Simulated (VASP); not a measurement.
# XPS shifts in VRe4

Which atoms of VRe4 bind their core electrons more tightly, and does the hole change the order?

Method: PBEsol, spin-polarised from a ferromagnetic start; plane waves and PAW (Re, V_sv), in the first sound run; inputs show where later runs differ, in VASP 6.6.1.

## (1) Set-up

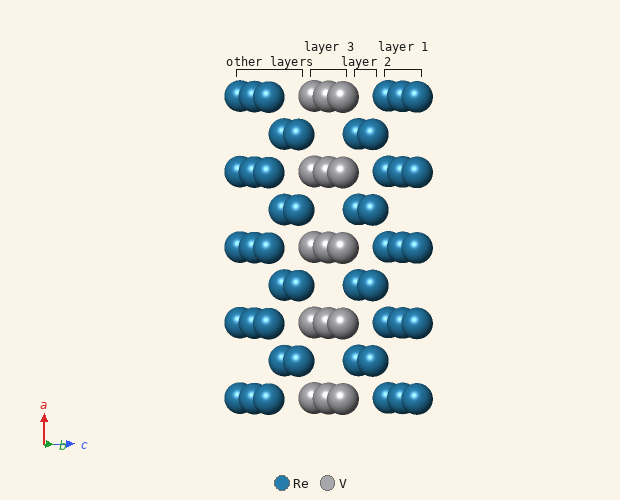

The starting structure, seen from the side, with the c axis across the page (rhenium blue, vanadium grey). 2×1×1 cells are drawn. Some periodic images of atoms are drawn too.

The cell holds 20 atoms: 16 Re and 4 V. Cell: a = 5.980 Å, b = 5.980 Å, c = 19.980 Å, α = 90.0°, β = 90.0°, γ = 90.0°. It derives from V. Overlayer: added Re, how two layers, both faces. Regions: layer 1, 4 atoms (4 Re); layer 2, 4 atoms (4 Re); layer 3, 4 atoms (4 V); other layers, 8 atoms (8 Re). Vacuum lies along c.

## (2) Relaxation

The free atoms are relaxed first inside the given cell, which is kept (ISIF = 0), since local probes depend on the positions.

INCAR

```
SYSTEM = VRe4
PREC = Normal
ENCUT = 330
EDIFF = 1E-05
NELM = 100
ISMEAR = 0
SIGMA = 0.1
LREAL = Auto
ALGO = Fast
GGA = PS
NBANDS = 126
ISPIN = 2
MAGMOM = 1 1 1 1 1 1 1 1 1 1 1 1 1 1 1 1 2 2 2 2
LASPH = .TRUE.
LMAXMIX = 4
LORBIT = 11
LWAVE = .FALSE.
LCHARG = .FALSE.
NCORE = 8
IBRION = 2
NSW = 50
ISIF = 0
EDIFFG = -0.05
```

POSCAR

```
VRe4
1.0
    5.9800000000      0.0000000000      0.0000000000
    0.0000000000      5.9800000000      0.0000000000
    0.0000000000      0.0000000000     19.9800000000
Re V
16 4
Selective dynamics
Direct
    0.0000000000      0.0000000000      0.6496496500  T T T
    0.5000000000      0.0000000000      0.6496496500  T T T
    0.0000000000      0.5000000000      0.6496496500  T T T
    0.5000000000      0.5000000000      0.6496496500  T T T
    0.2500000000      0.2500000000      0.5748248250  T T T
    0.7500000000      0.2500000000      0.5748248250  T T T
    0.2500000000      0.7500000000      0.5748248250  T T T
    0.7500000000      0.7500000000      0.5748248250  T T T
    0.2500000000      0.2500000000      0.4251751750  T T T
    0.7500000000      0.2500000000      0.4251751750  T T T
    0.2500000000      0.7500000000      0.4251751750  T T T
    0.7500000000      0.7500000000      0.4251751750  T T T
    0.0000000000      0.0000000000      0.3503503500  T T T
    0.5000000000      0.0000000000      0.3503503500  T T T
    0.0000000000      0.5000000000      0.3503503500  T T T
    0.5000000000      0.5000000000      0.3503503500  T T T
    0.0000000000      0.0000000000      0.5000000000  F F F
    0.5000000000      0.0000000000      0.5000000000  F F F
    0.0000000000      0.5000000000      0.5000000000  F F F
    0.5000000000      0.5000000000      0.5000000000  F F F
```

KPOINTS

```
Automatic mesh
0
Gamma
3 3 1
0 0 0
```

The projector-augmented-wave data sets are Re and V_sv (PBE family, release 64).

On the command line:

```bash
$ mpirun -np 8 vasp_std
```

Log:

```text
[banner, memory and clock lines left out]
running    8 mpi-ranks, on    1 nodes
 distrk:  each k-point on    8 cores,    1 groups
 distr:  one band on    8 cores,    1 groups

 POSCAR found type information on POSCAR ReV
 POSCAR found :  2 types and      20 ions
|                                                                             |
|           W    W    AA    RRRRR   N    N  II  N    N   GGGG   !!!           |
|           W    W   A  A   R    R  NN   N  II  NN   N  G    G  !!!           |
|           W    W  A    A  R    R  N N  N  II  N N  N  G       !!!           |
|           W WW W  AAAAAA  RRRRR   N  N N  II  N  N N  G  GGG   !            |
|           WW  WW  A    A  R   R   N   NN  II  N   NN  G    G                |
|           W    W  A    A  R    R  N    N  II  N    N   GGGG   !!!           |
|                                                                             |
|     For optimal performance we recommend to set                             |
|       NCORE = 2 up to number-of-cores-per-socket                            |
|     NCORE specifies how many cores store one orbital (NPAR=cpu/NCORE).      |
|     This setting can greatly improve the performance of VASP for DFT.       |
|     The default, NCORE=1 might be grossly inefficient on modern             |
|     multi-core architectures or massively parallel machines. Do your        |
|     Unfortunately you need to use the default for GW and RPA                |
|     calculations (for HF NCORE is supported but not extensively tested      |
|     yet).                                                                   |
|                                                                             |

|                                                                             |
|               ----> ADVICE to this user running VASP <----                  |
|                                                                             |
|     You enforced a specific xc type in the INCAR file but a different       |
|     [... a line on the potential file left out ...]
|     I HOPE YOU KNOW WHAT YOU ARE DOING!                                     |
|                                                                             |

 LDA part: xc-table for (Slater+PW92), standard interpolation
 POSCAR, INCAR and KPOINTS ok, starting setup
 FFT: planning ... GRIDC
 FFT: planning ... GRID_SOFT
 FFT: planning ... GRID
 WAVECAR not read
 entering main loop
       N       E                     dE             d eps       ncg     rms          rms(c)
DAV:   1     0.187172115540E+04    0.18717E+04   -0.54649E+04  2436   0.105E+03
DAV:   2     0.200924952322E+02   -0.18516E+04   -0.16381E+04  2664   0.116E+03
DAV:   3    -0.220860207040E+03   -0.24095E+03   -0.21541E+03  2968   0.419E+02
DAV:   4    -0.250345867013E+03   -0.29486E+02   -0.26676E+02  2760   0.176E+02
DAV:   5    -0.253871719829E+03   -0.35259E+01   -0.33134E+01  2880   0.429E+01    0.127E+02
RMM:   6    -0.237247730900E+03    0.16624E+02   -0.56215E+01  1920   0.434E+01    0.621E+01
RMM:   7    -0.250248468711E+03   -0.13001E+02   -0.31666E+01  1782   0.536E+01    0.508E+01
RMM:   8    -0.255937309179E+03   -0.56888E+01   -0.57299E+01  1967   0.442E+01    0.352E+01
RMM:   9    -0.229672414903E+03    0.26265E+02   -0.12441E+01  1903   0.223E+01    0.137E+01
RMM:  10    -0.229133925831E+03    0.53849E+00   -0.55798E+00  2027   0.579E+00    0.989E+00
RMM:  11    -0.229359949209E+03   -0.22602E+00   -0.14190E+00  2143   0.276E+00    0.102E+01
RMM:  12    -0.225470529321E+03    0.38894E+01   -0.44622E+00  2041   0.614E+00    0.514E+00
RMM:  13    -0.224913549000E+03    0.55698E+00   -0.14404E+00  2060   0.294E+00    0.442E+00
RMM:  14    -0.226860635405E+03   -0.19471E+01   -0.62391E-01  2067   0.207E+00    0.403E+00
RMM:  15    -0.229136625823E+03   -0.22760E+01   -0.93908E-01  1987   0.309E+00    0.301E+00
RMM:  16    -0.231049639505E+03   -0.19130E+01   -0.11121E+00  2061   0.259E+00    0.220E+00
RMM:  17    -0.233585712954E+03   -0.25361E+01   -0.25935E+00  2126   0.287E+00    0.201E+00
RMM:  18    -0.234712700811E+03   -0.11270E+01   -0.11994E+00  2112   0.161E+00    0.127E+00
RMM:  19    -0.234840332667E+03   -0.12763E+00   -0.25986E-01  2122   0.667E-01    0.127E+00
RMM:  20    -0.235027457619E+03   -0.18712E+00   -0.50183E-02  2076   0.511E-01    0.146E+00
RMM:  21    -0.234567787040E+03    0.45967E+00   -0.69665E-01  2171   0.160E+00    0.160E+00
RMM:  22    -0.235415886345E+03   -0.84810E+00   -0.11184E+00  2190   0.185E+00    0.152E+00
RMM:  23    -0.235700697850E+03   -0.28481E+00   -0.36548E-01  2129   0.889E-01    0.144E+00
RMM:  24    -0.235989245363E+03   -0.28855E+00   -0.52121E-01  2214   0.132E+00    0.983E-01
RMM:  25    -0.236211817602E+03   -0.22257E+00   -0.23207E-01  2136   0.705E-01    0.735E-01
RMM:  26    -0.236360574875E+03   -0.14876E+00   -0.83126E-02  2020   0.432E-01    0.717E-01
RMM:  27    -0.236492632273E+03   -0.13206E+00   -0.77636E-02  2068   0.456E-01    0.415E-01
RMM:  28    -0.236572913766E+03   -0.80281E-01   -0.55770E-02  2087   0.374E-01    0.219E-01
RMM:  29    -0.236661181914E+03   -0.88268E-01   -0.31105E-02  2001   0.421E-01    0.456E-01
RMM:  30    -0.236720716110E+03   -0.59534E-01   -0.37802E-02  2075   0.561E-01    0.148E-01
RMM:  31    -0.236746232553E+03   -0.25516E-01   -0.28081E-02  2055   0.314E-01    0.229E-01
RMM:  32    -0.236753788702E+03   -0.75561E-02   -0.47295E-03  1895   0.132E-01    0.160E-01
RMM:  33    -0.236765219453E+03   -0.11431E-01   -0.42064E-03  1860   0.187E-01    0.611E-02
RMM:  34    -0.236772620642E+03   -0.74012E-02   -0.17794E-03  1533   0.716E-02    0.614E-02
RMM:  35    -0.236775215917E+03   -0.25953E-02   -0.85362E-04  1456   0.700E-02    0.639E-02
RMM:  36    -0.236776344272E+03   -0.11284E-02   -0.86084E-04  1623   0.104E-01    0.848E-02
RMM:  37    -0.236776429328E+03   -0.85055E-04   -0.17809E-04  1272   0.819E-02    0.629E-02
RMM:  38    -0.236776467581E+03   -0.38253E-04   -0.11153E-04  1332   0.708E-02    0.602E-02
RMM:  39    -0.236776475373E+03   -0.77921E-05   -0.97922E-05  1219   0.952E-02
   1 F= -.23677648E+03 E0= -.23671816E+03  d E =-.236776E+03  mag=     0.0003
 curvature:   0.00 expect dE= 0.000E+00 dE for cont linesearch  0.000E+00
 trial: gam= 0.00000 g(F)=  0.418E+00 g(S)=  0.000E+00 ort = 0.000E+00 (trialstep = 0.100E+01)
 search vector abs. value=  0.418E+00
 bond charge predicted
       N       E                     dE             d eps       ncg     rms          rms(c)
DAV:   1    -0.236790621256E+03   -0.14154E-01   -0.69114E+01  2272   0.251E+01    0.297E+00
RMM:   2    -0.237177605270E+03   -0.38698E+00   -0.14683E+00  1738   0.125E+01    0.679E+00
RMM:   3    -0.237034756992E+03    0.14285E+00   -0.15875E+00  2014   0.343E+00    0.395E+00
RMM:   4    -0.237070087987E+03   -0.35331E-01   -0.21003E-01  2048   0.991E-01    0.409E+00
RMM:   5    -0.237058175196E+03    0.11913E-01   -0.37756E-02  2048   0.629E-01    0.379E+00
RMM:   6    -0.237075388170E+03   -0.17213E-01   -0.29562E-01  1961   0.276E+00    0.205E+00
RMM:   7    -0.237067908671E+03    0.74795E-02   -0.27855E-02  1890   0.972E-01    0.176E+00
RMM:   8    -0.237045478018E+03    0.22431E-01   -0.21473E-02  1944   0.774E-01    0.136E+00
RMM:   9    -0.237032074080E+03    0.13404E-01   -0.32200E-02  1937   0.811E-01    0.560E-01
RMM:  10    -0.237031993403E+03    0.80677E-04   -0.53043E-03  1891   0.182E-01    0.446E-01
RMM:  11    -0.237031912574E+03    0.80829E-04   -0.90547E-04  1923   0.804E-02    0.365E-01
RMM:  12    -0.237031368615E+03    0.54396E-03   -0.17521E-03  1937   0.201E-01    0.847E-02
RMM:  13    -0.237031325578E+03    0.43037E-04   -0.66304E-04  1862   0.948E-02    0.334E-02
RMM:  14    -0.237031324133E+03    0.14458E-05   -0.98493E-05  1411   0.316E-02
   2 F= -.23703132E+03 E0= -.23699322E+03  d E =-.254849E+00  mag=    -0.0053
 trial-energy change:   -0.254849  1 .order   -0.217149   -0.417916   -0.016382
 step:   1.0259(harm=  1.0408)  dis= 0.04208  next Energy=  -237.031537 (dE=-0.255E+00)
 bond charge predicted
       N       E                     dE             d eps       ncg     rms          rms(c)
DAV:   1    -0.237031473836E+03   -0.14826E-03   -0.46838E-02  2320   0.683E-01    0.120E-01
RMM:   2    -0.237031576368E+03   -0.10253E-03   -0.10265E-03  1602   0.311E-01    0.106E-01
RMM:   3    -0.237031767183E+03   -0.19082E-03   -0.10711E-03  1862   0.121E-01    0.123E-01
RMM:   4    -0.237031668994E+03    0.98190E-04   -0.21893E-04  1568   0.779E-02    0.761E-02
RMM:   5    -0.237031663262E+03    0.57320E-05   -0.32355E-05  1161   0.498E-02
   3 F= -.23703166E+03 E0= -.23699357E+03  d E =-.255188E+00  mag=    -0.0034
 curvature:  -0.45 expect dE=-0.304E-03 dE for cont linesearch -0.355E-08
 trial: gam= 0.00148 g(F)=  0.675E-03 g(S)=  0.000E+00 ort = 0.573E-04 (trialstep = 0.101E+01)
 search vector abs. value=  0.676E-03
 reached required accuracy - stopping structural energy minimisation
```

The job ended after 2.1 min (8 MPI ranks of AMD EPYC 7R43, shared host; peak memory 0.96 GiB; 17 min of CPU time).

The logs omit lines about the potential files and the build; timing stands in the text.

(Part 1 of 5 ends here.)

[Lines on the potential files, build, host, timing and source positions are cut from VASP's logs without a mark.]

[Logs are printed without paths, hosts, clocks, repeated set-up lines and the standing remarks that a program may print on its own settings, such as how far it seeks lower states.]

[Hosts, paths, dates, database ids (printed as entryN), source tags and the programs' standing remarks are cut or masked in the printed files.]
